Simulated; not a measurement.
BH4O2F: geometry relaxation

System: BH4O2F.
Method: RKS PBE-D4/def2-SVP.

The input holds or restrains some coordinates. It belongs to a series of runs on one base structure; here: pulled along the bonds that form and break, towards end B. Figures and captions count atoms from 1; the log counts them from 0 in places.

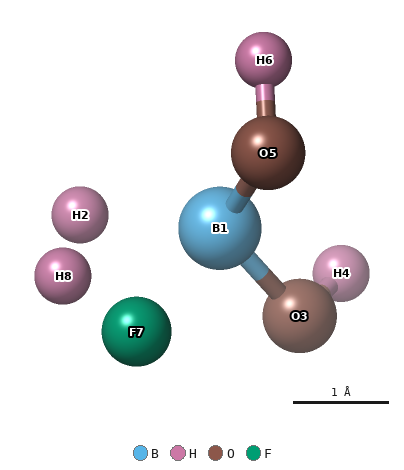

The structure as given in the input (ball-and-stick view, seen at a tilt; atoms are numbered from 1 in the order of the input).

Summary:

| quantity | value |
| --- | --- |
| outcome | converged under the restraints of the input |
| total energy | −7542.0665 eV |
| mean-field energy | −7541.9699 eV |
| largest force (length of the vector) at the end, held atoms and coordinates included | 1.935 eV/Å |
| hardware | 1 thread of Arm Neoverse V2, 24 GiB of memory available, shared host |
| wall time | 17 s |
| peak memory | 0.13 GiB |

Input file:
```yaml
crystal:
  periodic: [false, false, false]
  atoms:
    - { symbol: B, position_ang: [0.0, 0.0, 0.0] }
    - { symbol: H, position_ang: [0.0, 0.0, 1.54] }
    - { symbol: O, position_ang: [1.2211, 0.0, -0.705] }
    - { symbol: H, position_ang: [1.5209, -0.9519, -0.8599] }
    - { symbol: O, position_ang: [-1.2211, 0.0, -0.705] }
    - { symbol: H, position_ang: [-1.7308, -0.8467, -0.4965] }
    - { symbol: F, position_ang: [0.0726, 1.5356, 0.5108] }
    - { symbol: H, position_ang: [0.041, 0.8666, 1.4996] }
basis:
  gaussian: { orbitals: def2-SVP }
hamiltonian:
  xc: pbe
  dispersion: d4
relax:
  f_tol: 0.15
  max_steps: 25
  restrain:
    - { distance: [0, 6], at: 1.32, k: 30.0 }
    - { distance: [7, 1], at: 0.66, k: 30.0 }
    - { distance: [0, 1], at: 2.39, k: 30.0 }
    - { distance: [7, 6], at: 2.12, k: 30.0 }
```

Launched with:
```bash
dft run input.yaml --threads 1 --pin off --max-ram 2048MiB --backend cpu --events-out ev --progress --plain --runs-dir out
```

Log:
```
The last accepted step is kept in [file] (removed where the run ends without a failure and the disk answers)
Engine: dft, aarch64-unknown-linux-gnu
Functional definition: PBE
  parameter kappa = 0.804
  parameter beta = 0.06672455060314922
  exchange = pbe_x(kappa = kappa, mu = beta*pi^2/3)
  correlation = pbe_c(beta = beta)
820 factors; their error is unknown
mean field evaluation 1: about -7530.0729 eV, gradient 7.1e1 eV
mean field evaluation 2: about -7488.3173 eV, gradient 1.6e2 eV
mean field evaluation 4: about -7538.6207 eV, gradient 9.9e0 eV
mean field evaluation 8: about -7538.7935 eV, gradient 1.5e-1 eV
mean field evaluation 16: about -7538.7644 eV, gradient 3.9e-5 eV
mean field -7538.76441193 eV, -277.0444821804 hartree, gradient 3.9e-5 eV, S^2 0.000000; 0 other end points of the search recorded, 0 dependent functions left out
the calculation of the forces begins
reference -7538.76444116 eV, -277.0444832547 hartree; 17, 17 occupied and 59, 59 virtual orbitals, 820 factors
relax step   1: F+E_penalty+E_count = -7538.85907328 eV  Δ(F+E_penalty+E_count) = +0.000e0 eV  max|allowed force component| = 3.767e0 eV/Å  E_restraint = 25.69383168 eV  max|allowed force component, restraints' pulls added| = 2.632e1 eV/Å  Δτ_max = 0.0000 Å  (26 SCF iters, accepted)
  distance B 0 - F 6 = 1.6200 Å
  distance H 7 - H 1 = 0.8685 Å
  distance B 0 - H 1 = 1.5400 Å
  distance H 7 - F 6 = 1.1943 Å
these checks for a lower state are left out or cut short: starts, cluster_reference, orbital_swaps, neighbouring_geometries, increment
820 factors; their error is unknown
mean field -7539.69645232 eV, -277.0787340330 hartree, gradient 1.5e-5 eV, S^2 0.000000; 0 other end points of the search recorded, 0 dependent functions left out
the calculation of the forces begins
reference -7539.69648134 eV, -277.0787350994 hartree; 17, 17 occupied and 59, 59 virtual orbitals, 820 factors
relax step   2: F+E_penalty+E_count = -7539.79422992 eV  Δ(F+E_penalty+E_count) = -9.352e-1 eV  max|allowed force component| = 5.690e0 eV/Å  E_restraint = 11.16441839 eV  max|allowed force component, restraints' pulls added| = 1.923e1 eV/Å  Δτ_max = 0.1965 Å  (33 SCF iters, accepted)
  distance B 0 - F 6 = 1.5501 Å
  distance H 7 - H 1 = 0.7904 Å
  distance B 0 - H 1 = 1.8682 Å
  distance H 7 - F 6 = 1.4859 Å
these checks for a lower state are left out or cut short: starts, cluster_reference, orbital_swaps, neighbouring_geometries, increment
820 factors; their error is unknown
mean field evaluation 32: about -7540.9137 eV, gradient 9.0e-6 eV
mean field -7540.91372156 eV, -277.1234678525 hartree, gradient 9.0e-6 eV, S^2 0.000000; 0 other end points of the search recorded, 0 dependent functions left out
the calculation of the forces begins
reference -7540.91374940 eV, -277.1234688757 hartree; 17, 17 occupied and 59, 59 virtual orbitals, 820 factors
relax step   3: F+E_penalty+E_count = -7541.01010166 eV  Δ(F+E_penalty+E_count) = -1.216e0 eV  max|allowed force component| = 4.015e0 eV/Å  E_restraint = 2.49373855 eV  max|allowed force component, restraints' pulls added| = 9.521e0 eV/Å  Δτ_max = 0.1950 Å  (32 SCF iters, accepted)
  distance B 0 - F 6 = 1.4210 Å
  distance H 7 - H 1 = 0.7059 Å
  distance B 0 - H 1 = 2.1512 Å
  distance H 7 - F 6 = 1.8087 Å
these checks for a lower state are left out or cut short: starts, cluster_reference, orbital_swaps, neighbouring_geometries, increment
820 factors; their error is unknown
mean field -7541.51835121 eV, -277.1456875822 hartree, gradient 2.1e-5 eV, S^2 0.000000; 0 other end points of the search recorded, 0 dependent functions left out
the calculation of the forces begins
reference -7541.51837939 eV, -277.1456886180 hartree; 17, 17 occupied and 59, 59 virtual orbitals, 820 factors
relax step   4: F+E_penalty+E_count = -7541.61360523 eV  Δ(F+E_penalty+E_count) = -6.035e-1 eV  max|allowed force component| = 2.230e0 eV/Å  E_restraint = 0.07486357 eV  max|allowed force component, restraints' pulls added| = 2.635e0 eV/Å  Δτ_max = 0.1946 Å  (30 SCF iters, accepted)
  distance B 0 - F 6 = 1.3130 Å
  distance H 7 - H 1 = 0.7145 Å
  distance B 0 - H 1 = 2.3869 Å
  distance H 7 - F 6 = 2.0758 Å
these checks for a lower state are left out or cut short: starts, cluster_reference, orbital_swaps, neighbouring_geometries, increment
820 factors; their error is unknown
mean field -7541.73576828 eV, -277.1536775122 hartree, gradient 1.2e-5 eV, S^2 0.000000; 0 other end points of the search recorded, 0 dependent functions left out
the calculation of the forces begins
reference -7541.73579602 eV, -277.1536785314 hartree; 17, 17 occupied and 59, 59 virtual orbitals, 820 factors
relax step   5: F+E_penalty+E_count = -7541.83270899 eV  Δ(F+E_penalty+E_count) = -2.191e-1 eV  max|allowed force component| = 1.477e0 eV/Å  E_restraint = 0.07503909 eV  max|allowed force component, restraints' pulls added| = 7.819e-1 eV/Å  Δτ_max = 0.1857 Å  (26 SCF iters, accepted)
  distance B 0 - F 6 = 1.3329 Å
  distance H 7 - H 1 = 0.7288 Å
  distance B 0 - H 1 = 2.3950 Å
  distance H 7 - F 6 = 2.1114 Å
these checks for a lower state are left out or cut short: starts, cluster_reference, orbital_swaps, neighbouring_geometries, increment
820 factors; their error is unknown
mean field -7541.85992042 eV, -277.1582400192 hartree, gradient 2.5e-5 eV, S^2 0.000000; 0 other end points of the search recorded, 0 dependent functions left out
the calculation of the forces begins
reference -7541.85994826 eV, -277.1582410422 hartree; 17, 17 occupied and 59, 59 virtual orbitals, 820 factors
relax step   6: F+E_penalty+E_count = -7541.95655077 eV  Δ(F+E_penalty+E_count) = -1.238e-1 eV  max|allowed force component| = 1.350e0 eV/Å  E_restraint = 0.09332436 eV  max|allowed force component, restraints' pulls added| = 9.582e-1 eV/Å  Δτ_max = 0.1707 Å  (27 SCF iters, accepted)
  distance B 0 - F 6 = 1.3451 Å
  distance H 7 - H 1 = 0.7321 Å
  distance B 0 - H 1 = 2.3979 Å
  distance H 7 - F 6 = 2.1380 Å
these checks for a lower state are left out or cut short: starts, cluster_reference, orbital_swaps, neighbouring_geometries, increment
820 factors; their error is unknown
mean field -7541.95275112 eV, -277.1616514845 hartree, gradient 2.1e-5 eV, S^2 0.000000; 0 other end points of the search recorded, 0 dependent functions left out
the calculation of the forces begins
reference -7541.95277900 eV, -277.1616525090 hartree; 17, 17 occupied and 59, 59 virtual orbitals, 820 factors
relax step   7: F+E_penalty+E_count = -7542.04964609 eV  Δ(F+E_penalty+E_count) = -9.310e-2 eV  max|allowed force component| = 1.742e0 eV/Å  E_restraint = 0.07008006 eV  max|allowed force component, restraints' pulls added| = 6.653e-1 eV/Å  Δτ_max = 0.2000 Å  (31 SCF iters, accepted)
  distance B 0 - F 6 = 1.3394 Å
  distance H 7 - H 1 = 0.7233 Å
  distance B 0 - H 1 = 2.4006 Å
  distance H 7 - F 6 = 2.1333 Å
these checks for a lower state are left out or cut short: starts, cluster_reference, orbital_swaps, neighbouring_geometries, increment
820 factors; their error is unknown
mean field evaluation 64: about -7541.8588 eV, gradient 6.7e0 eV
mean field -7541.96984524 eV, -277.1622796818 hartree, gradient 2.3e-5 eV, S^2 0.000000; 0 other end points of the search recorded, 0 dependent functions left out
the calculation of the forces begins
reference -7541.96987290 eV, -277.1622806981 hartree; 17, 17 occupied and 59, 59 virtual orbitals, 820 factors
relax step   8: F+E_penalty+E_count = -7542.06648808 eV  Δ(F+E_penalty+E_count) = -1.684e-2 eV  max|allowed force component| = 1.876e0 eV/Å  E_restraint = 0.05877551 eV  max|allowed force component, restraints' pulls added| = 4.217e-2 eV/Å  Δτ_max = 0.1498 Å  (27 SCF iters, accepted)
```

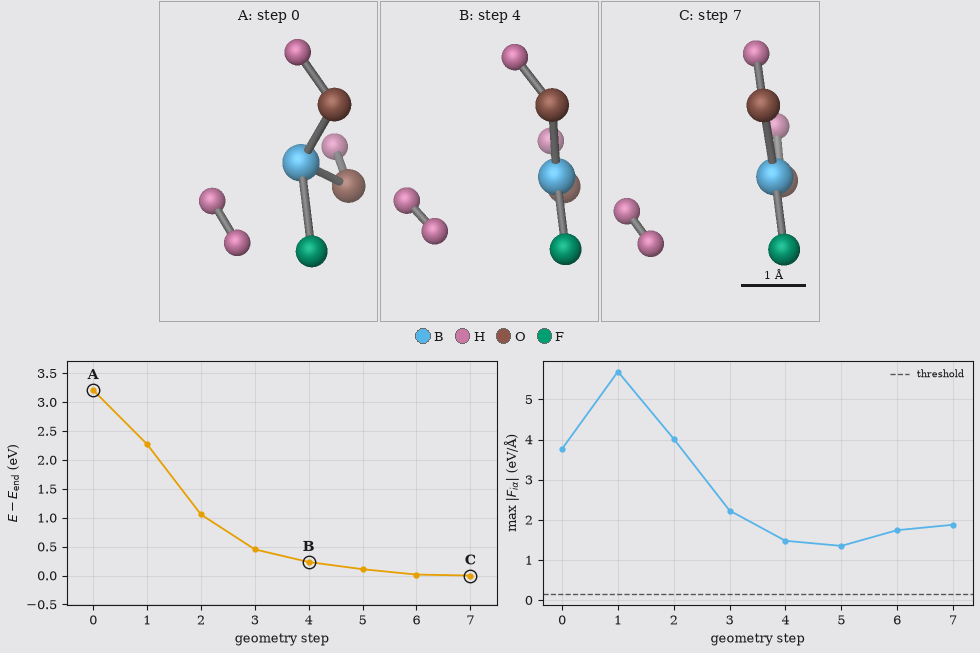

Frames of the restrained relaxation (ball-and-stick view, seen at a tilt) above the curves, on which the letters mark them (the first geometry is step 0 here and step 1 in the log).

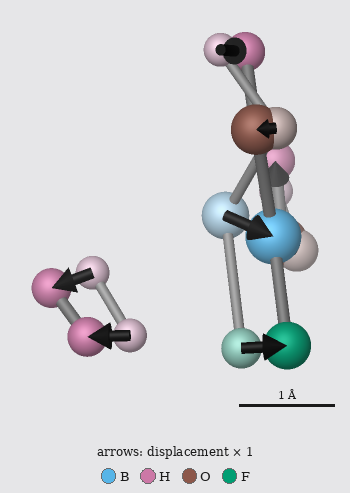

Start (faint) and end (solid) with the displacements as black arrows, at true length (ball-and-stick view, seen at a tilt). The two geometries are laid on each other by the best rigid fit. Over 7 geometry steps the energy falls by 3.207 eV. Largest force component: 3.8 eV/Å at the start, 1.9 eV/Å at the end. The largest move after the best rigid fit is that of B1, 0.59 Å. Largest moves by element: B 0.59 Å, H 0.56 Å, F 0.49 Å, O 0.21 Å. Distances before and after: B1–F7 1.620 → 1.333 Å, H2–H8 0.869 → 0.720 Å, B1–O3 1.410 → 1.371 Å, O3–H4 1.010 → 0.971 Å. Among the angles that change: O3–B1–F7 96.8° → 116.5°, O5–B1–F7 101.3° → 116.5°, O3–B1–O5 120.0° → 127.0°. (Atoms are counted from 1 in the order of the input.)

```
  distance B 0 - F 6 = 1.3330 Å
  distance H 7 - H 1 = 0.7203 Å
  distance B 0 - H 1 = 2.3977 Å
  distance H 7 - F 6 = 2.1272 Å
820 factors; their error is unknown
mean field -7541.96984524 eV, -277.1622796818 hartree, gradient 2.3e-5 eV, S^2 0.000000; 1 other end points of the search recorded, 0 dependent functions left out
the calculation of the forces begins
reference -7541.96987290 eV, -277.1622806981 hartree; 17, 17 occupied and 59, 59 virtual orbitals, 820 factors
Total energy: -7542.06651574 eV, -277.1658322571 hartree
Atom 0 at    -0.004820     0.472336    -0.344990 Å, force    -0.023199    -0.349075    -0.319439 eV/Å
Atom 1 at     0.024484    -0.037441     1.997697 Å, force    -0.058091    -1.876313     0.467927 eV/Å
Atom 2 at     1.192448    -0.147557    -0.594343 Å, force     0.001750    -0.016180    -0.012082 eV/Å
Atom 3 at     1.113489    -1.060042    -0.917345 Å, force     0.001659     0.021290     0.008427 eV/Å
Atom 4 at    -1.258364    -0.056166    -0.515924 Å, force    -0.000316    -0.003169     0.002767 eV/Å
Atom 5 at    -1.267733    -0.984620    -0.799683 Å, force    -0.000903     0.013392    -0.015535 eV/Å
Atom 6 at     0.056282     1.741277     0.058724 Å, force     0.012718     0.484776    -0.085352 eV/Å
Atom 7 at     0.047914     0.675813     1.899864 Å, force     0.066382     1.725280    -0.046713 eV/Å
Dipole moment:    -0.035308    -0.746821    -0.220934 e Å
```

Trajectory as extended XYZ (Å, eV, eV/Å), 8 frames, from step=1 to step=8:
```
8
Properties=species:S:1:pos:R:3:forces:R:3 step=1 energy=-7538.85907
B     0.0000    0.0000    0.0000    0.3129   3.7669  -1.2405
H     0.0000    0.0000    1.5400   -0.1755  -3.6109   0.3143
O     1.2211    0.0000   -0.7050    0.0468  -2.9738   1.1479
H     1.5209   -0.9519   -0.8599   -0.3484   1.4092  -0.1323
O    -1.2211    0.0000   -0.7050   -0.3198  -2.8408   1.6121
H    -1.7308   -0.8467   -0.4965    0.4864   1.3145  -0.4940
F     0.0726    1.5356    0.5108   -0.0460   1.9227  -0.4838
H     0.0410    0.8666    1.4996    0.0435   1.0121  -0.7237
8
Properties=species:S:1:pos:R:3:forces:R:3 step=2 energy=-7539.79423
B     0.0030    0.1055   -0.1283    0.3641   5.6905  -1.4277
H    -0.0007   -0.0139    1.7360   -0.0841  -1.6453   0.7839
O     1.2451   -0.0147   -0.7194   -0.0757  -2.3005   1.1535
H     1.5165   -0.9527   -0.8611   -0.1070   0.4765  -0.3493
O    -1.2422   -0.0145   -0.7224   -0.0621  -2.1794   1.3655
H    -1.7261   -0.8456   -0.4936    0.1899   0.5293  -0.4030
F     0.0721    1.5740    0.3633   -0.2238  -0.5472  -1.0909
H     0.0361    0.7654    1.6095   -0.0014  -0.0240  -0.0320
8
Properties=species:S:1:pos:R:3:forces:R:3 step=3 energy=-7541.01010
B     0.0076    0.2503   -0.2588    0.0720   4.0150  -1.1989
H    -0.0012   -0.0302    1.8740   -0.1457  -3.0152   1.0079
O     1.2585   -0.0351   -0.7119    0.2834  -1.2871   0.6583
H     1.5110   -0.9579   -0.8638   -0.1687  -0.2069  -0.3038
O    -1.2521   -0.0318   -0.7178   -0.0398  -0.9948   0.6636
H    -1.7210   -0.8495   -0.4922    0.1766  -0.1528  -0.1412
F     0.0688    1.5933    0.2015   -0.2886  -0.6563  -0.5274
H     0.0320    0.6645    1.7530    0.1107   2.2980  -0.1584
8
Properties=species:S:1:pos:R:3:forces:R:3 step=4 energy=-7541.61360
B     0.0089    0.3957   -0.3881    0.1168  -0.9882  -1.1331
H    -0.0032   -0.0845    1.9499   -0.1091  -2.2302   0.4401
O     1.2793   -0.0606   -0.6904   -0.4445   0.0165   0.4489
H     1.4874   -0.9831   -0.8697   -0.3813  -0.3804  -0.2363
O    -1.2629   -0.0422   -0.7110    0.4765   0.2376   0.1735
H    -1.6950   -0.8711   -0.4860    0.3550  -0.4094  -0.0169
F     0.0567    1.6220    0.0788   -0.1070   1.8039   0.3044
H     0.0324    0.6274    1.9006    0.0936   1.9501   0.0194
8
Properties=species:S:1:pos:R:3:forces:R:3 step=5 energy=-7541.83271
B     0.0143    0.4753   -0.3918    0.0581  -0.5445  -0.4365
H    -0.0067   -0.1714    1.9142   -0.0488  -1.4775   0.5332
O     1.2459   -0.0576   -0.6215    0.4485  -0.1577   0.1719
H     1.3695   -1.0012   -0.7969   -0.3747  -0.0541  -0.1534
O    -1.2273   -0.0245   -0.6506   -0.4899   0.1298   0.0670
H    -1.5687   -0.8984   -0.4193    0.4602  -0.1285  -0.1143
F     0.0610    1.7454    0.0099   -0.0886   0.8634  -0.0189
H     0.0157    0.5359    1.7400    0.0350   1.3692  -0.0490
8
Properties=species:S:1:pos:R:3:forces:R:3 step=6 energy=-7541.95655
B     0.0210    0.4950   -0.3682    0.2510  -0.6245  -0.5642
H    -0.0164   -0.1264    1.9475   -0.0208  -1.3503   0.4293
O     1.2417   -0.0971   -0.6111   -0.0590  -0.3599   0.1038
H     1.2598   -1.0369   -0.8989   -0.3017   0.6529   0.1316
O    -1.2255   -0.0228   -0.6163   -0.4537  -0.4624   0.3507
H    -1.4493   -0.9785   -0.5114    0.6324   0.8396  -0.2290
F     0.0795    1.7777    0.0325   -0.0659   0.0603  -0.2205
H    -0.0071    0.5926    1.8099    0.0177   1.2444  -0.0017
8
Properties=species:S:1:pos:R:3:forces:R:3 step=7 energy=-7542.04965
B     0.0227    0.4768   -0.3775   -0.2224   0.0810   0.1702
H    -0.0028   -0.0725    1.9593    0.0075  -1.7416   0.4339
O     1.2233   -0.1333   -0.5870    0.1061  -0.2768  -0.1955
H     1.1432   -1.0339   -0.9435    0.0571   0.0092   0.0045
O    -1.2393   -0.0292   -0.5287   -0.1398  -0.4700  -0.1195
H    -1.3140   -0.9959   -0.6576    0.1396   0.3873  -0.0581
F     0.0792    1.7459    0.0468    0.0478   0.4120  -0.2393
H    -0.0085    0.6456    1.8723    0.0040   1.5988   0.0038
8
Properties=species:S:1:pos:R:3:forces:R:3 step=8 energy=-7542.06649
B    -0.0048    0.4723   -0.3450   -0.0232  -0.3491  -0.3194
H     0.0245   -0.0374    1.9977   -0.0581  -1.8763   0.4679
O     1.1924   -0.1476   -0.5943    0.0018  -0.0162  -0.0121
H     1.1135   -1.0600   -0.9173    0.0017   0.0213   0.0084
O    -1.2584   -0.0562   -0.5159   -0.0003  -0.0032   0.0028
H    -1.2677   -0.9846   -0.7997   -0.0009   0.0134  -0.0155
F     0.0563    1.7413    0.0587    0.0127   0.4848  -0.0854
H     0.0479    0.6758    1.8999    0.0664   1.7253  -0.0467
```
